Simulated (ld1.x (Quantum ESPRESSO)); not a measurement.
**Pseudopotential generation for terbium: TM, PBE**

Do these settings give a usable potential? It is generated, then checked for transferability, scattering, ghosts and hardness.

The numbers are computed with ld1.x (Quantum ESPRESSO) 7.5 (PBE, scalar-relativistic, spin-unpolarised reference atom).

## Step 1: The design

The settings as typed:

| Quantity | Value |
| --- | --- |
| element | terbium (Tb, Z = 65) |
| type | norm-conserving Troullier–Martins (Kleinman–Bylander form) |
| frozen core | [Kr] 4d10 |
| valence charge | 19 |
| reference configuration | 4f9 5s2 5p6 5d0 6s2 6p0 |
| partial waves | 5s (bound): rc 2.30 bohr; 5p (bound): rc 2.55 bohr; 4f (bound): rc 1.45 bohr; 5d (bound, empty): rc 2.55 bohr |
| occupied shells without a wave | 6s |
| local potential | the d channel |
| core correction | not asked for |

The nodes and maxima of the atom's own shells, from an earlier all-electron run, set the scale for the radii.

All-electron outer shells of the reference configuration (PBE, scalar-relativistic, ld1.x):

```json
{"shell": "4p", "level (eV)": "-280.37", "outermost node (bohr)": "0.28", "outermost maximum (bohr)": "0.53"}
{"shell": "4d", "level (eV)": "-146.92", "outermost node (bohr)": "0.26", "outermost maximum (bohr)": "0.55"}
{"shell": "5s", "level (eV)": "-47.48", "outermost node (bohr)": "0.64", "outermost maximum (bohr)": "1.18"}
{"shell": "5p", "level (eV)": "-24.83", "outermost node (bohr)": "0.69", "outermost maximum (bohr)": "1.35"}
{"shell": "6s", "level (eV)": "-3.70", "outermost node (bohr)": "1.60", "outermost maximum (bohr)": "3.54"}
{"shell": "4f", "level (eV)": "-3.03", "outermost node (bohr)": "–", "outermost maximum (bohr)": "0.56"}
{"shell": "5d", "level (eV)": "-1.30", "outermost node (bohr)": "0.78", "outermost maximum (bohr)": "2.12"}
{"shell": "6p", "level (eV)": "-1.17", "outermost node (bohr)": "1.96", "outermost maximum (bohr)": "4.83"}
```

## Step 2: Generation

Contents of Tb.in:

```
 &input
   title='Tb', zed=65., rel=1, dft='PBE', iswitch=3,
   config='[Xe] 4f9 5d0 6s2 6p0',
   nld=4, rlderiv=2.75, eminld=-5.0, emaxld=5.0, deld=0.02
 /
 &inputp
   pseudotype=2, tm=.true., lloc=2,
   nlcc=.false.,
   file_pseudopw='Tb.UPF', file_wfcaegen='ae.wfc', file_wfcncgen='nc.wfc', file_beta='beta', file_chi='chi'
 /
4
5S  1  0   2.00   0.00  2.30  2.30  0.0
5P  2  1   6.00   0.00  2.55  2.55  0.0
4F  4  3   9.00   0.00  1.45  1.45  0.0
5D  3  2   0.00   0.00  2.55  2.55  0.0
 &test
   configts(1)='4f9 5s2 5p6 5d0 6s2 6p0'
 /
```

Command:

```sh
$ ld1.x < Tb.in > Tb.out
```

The output, Tb.out (without the banner and most projector matrices):

```text
     Program LD1 v.7.5
     --------------------------- All-electron run ----------------------------

     Tb
     scalar relativistic calculation

     atomic number is 65.00
     dft =PBE   lsd =0 sic =0 latt =0  beta=0.20 tr2=1.0E-14
     Exchange-correlation= PBE
                           (   1   4   3   4   0   0   0)
     mesh =1263 r(mesh) =  99.54529 a.u. xmin = -7.00 dx = 0.01250
     1 Ry =  13.60569312 eV, c = 137.03599908

     n l     nl                  e(Ry)          e(Ha)          e(eV)
     1 0     1S 1( 2.00)     -3811.8057     -1905.9029    -51862.2592
     2 0     2S 1( 2.00)      -631.8709      -315.9354     -8597.0414
     2 1     2P 1( 6.00)      -561.4285      -280.7143     -7638.6239
     3 0     3S 1( 2.00)      -140.1452       -70.0726     -1906.7726
     3 1     3P 1( 6.00)      -118.4253       -59.2126     -1611.2582
     4 0     4S 1( 2.00)       -27.7556       -13.8778      -377.6348
     4 1     4P 1( 6.00)       -20.6065       -10.3033      -280.3658
     3 2     3D 1(10.00)       -90.1443       -45.0722     -1226.4764
     5 0     5S 1( 2.00)        -3.4900        -1.7450       -47.4834
     5 1     5P 1( 6.00)        -1.8249        -0.9125       -24.8292
     4 2     4D 1(10.00)       -10.7983        -5.3992      -146.9188
     4 3     4F 1( 9.00)        -0.2226        -0.1113        -3.0293
     5 2     5D 1( 0.00)        -0.0956        -0.0478        -1.3001
     6 0     6S 1( 2.00)        -0.2723        -0.1361        -3.7045
     6 1     6P 1( 0.00)        -0.0861        -0.0431        -1.1719

     final scf error:  9.3E-15 reached in  29 iterations

     Etot =  -23417.890058 Ry,  -11708.945029 Ha, -318616.625721 eV

     Ekin =   25206.987023 Ry,   12603.493512 Ha,  342958.529995 eV
     Encl =  -57232.422066 Ry,  -28616.211033 Ha, -778686.771319 eV
     Eh   =    9119.289929 Ry,    4559.644965 Ha,  124074.260275 eV
     Exc  =    -511.744945 Ry,    -255.872472 Ha,   -6962.644673 eV

     normalization and overlap integrals

     s(1S/1S) =  1.000000  <r> =   0.0215  <r2> =    0.0006  r(max) =   0.0136
     s(2S/2S) =  1.000000  <r> =   0.0915  <r2> =    0.0099  r(max) =   0.0772
     s(2P/2P) =  1.000000  <r> =   0.0809  <r2> =    0.0080  r(max) =   0.0632
     s(3S/3S) =  1.000000  <r> =   0.2393  <r2> =    0.0655  r(max) =   0.2205
     s(3P/3P) =  1.000000  <r> =   0.2381  <r2> =    0.0657  r(max) =   0.2150
     s(4S/4S) =  1.000000  <r> =   0.5414  <r2> =    0.3309  r(max) =   0.5031
     s(4P/4P) =  1.000000  <r> =   0.5736  <r2> =    0.3743  r(max) =   0.5289
     s(3D/3D) =  1.000000  <r> =   0.2165  <r2> =    0.0551  r(max) =   0.1761
     s(5S/5S) =  1.000000  <r> =   1.3267  <r2> =    1.9829  r(max) =   1.1772
     s(5P/5P) =  1.000000  <r> =   1.5733  <r2> =    2.8232  r(max) =   1.3507
     s(4D/4D) =  1.000000  <r> =   0.6238  <r2> =    0.4517  r(max) =   0.5491
     s(4F/4F) =  1.000000  <r> =   0.9101  <r2> =    1.1651  r(max) =   0.5561
     s(5D/5D) =  1.000000  <r> =   3.4626  <r2> =   15.4701  r(max) =   2.1183
     s(6S/6S) =  1.000000  <r> =   4.1636  <r2> =   19.7612  r(max) =   3.5364
     s(6P/6P) =  1.000000  <r> =   5.9742  <r2> =   41.2636  r(max) =   4.8337

     ------------------------ End of All-electron run ------------------------

     --------------------- Generating NC pseudopotential ---------------------

      Generating local pot.: lloc=2, matching radius rcloc =   2.5500

      Wfc   5S  rcut= 2.283  Using Troullier-Martins method

      Wfc   5P  rcut= 2.523  Using Troullier-Martins method

      Wfc   4F  rcut= 1.456  Using Troullier-Martins method

     ------------------- End of pseudopotential generation -------------------

     [... the all-electron block is printed once more ...]


     Computing logarithmic derivative in   2.73705
     Computing logarithmic derivative in   2.73705
     Computing the partial wave expansion
     R is outside the sphere for l=    0 j= 0.00
     R is outside the sphere for l=    1 j= 0.00
       no projector for channel:   2
     R is outside the sphere for l=    3 j= 0.00

     ---------------------- Testing the pseudopotential ----------------------

     Tb
     scalar relativistic calculation

     atomic number is 65.00   valence charge is 19.00
     dft =PBE   lsd =0 sic =0 latt =0  beta=0.20 tr2=1.0E-14
     mesh =1263 r(mesh) =  99.54529 xmin = -7.00 dx = 0.01250

     n l     nl             e AE (Ry)        e PS (Ry)    De AE-PS (Ry)
     4 3     4F   1( 9.00)       -0.22265       -0.22265       -0.00000
     1 0     5S   1( 2.00)       -3.48997       -3.48996       -0.00000
     2 1     5P   1( 6.00)       -1.82491       -1.82491        0.00000
     3 2     5D   1( 0.00)       -0.09556       -0.09556       -0.00000
     2 0     6S   1( 2.00)       -0.27228       -0.25651       -0.01577  !
     3 1     6P   1( 0.00)       -0.08613       -0.09315        0.00702  !

     eps = 1.6E-15  iter = 20

     Etot =  -23417.890058 Ry,  -11708.945029 Ha, -318616.625721 eV
     Etotps =  -251.159896 Ry,    -125.579948 Ha,   -3417.204464 eV

     Ekin =     253.463796 Ry,     126.731898 Ha,    3448.550620 eV
     Encl =    -533.298034 Ry,    -266.649017 Ha,   -7255.889388 eV
     Ehrt =     238.661784 Ry,     119.330892 Ha,    3247.158993 eV
     Ecxc =     -26.350850 Ry,     -13.175425 Ha,    -358.521583 eV
     Epseu=    -183.636591 Ry,     -91.818296 Ha,   -2498.503107 eV

     ---------------------- End of pseudopotential test ----------------------
```

Run time: 2.5 s. Hardware: 1 thread of Neoverse-V1, shared host. This counts the later configuration tests of the new file too.

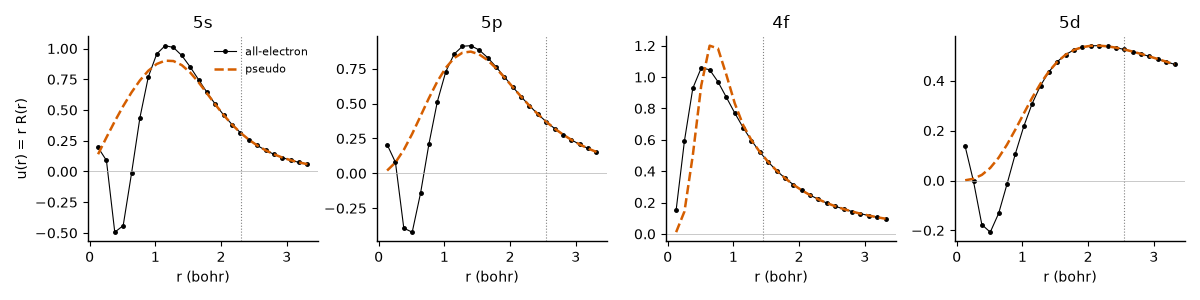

Bound waves of the atom and their pseudo partners (5s, 5p, 4f, 5d), with the matching radii dotted. The curves join 26 sampled radii, too few to resolve the innermost nodes.

[end of part 1 of 2]
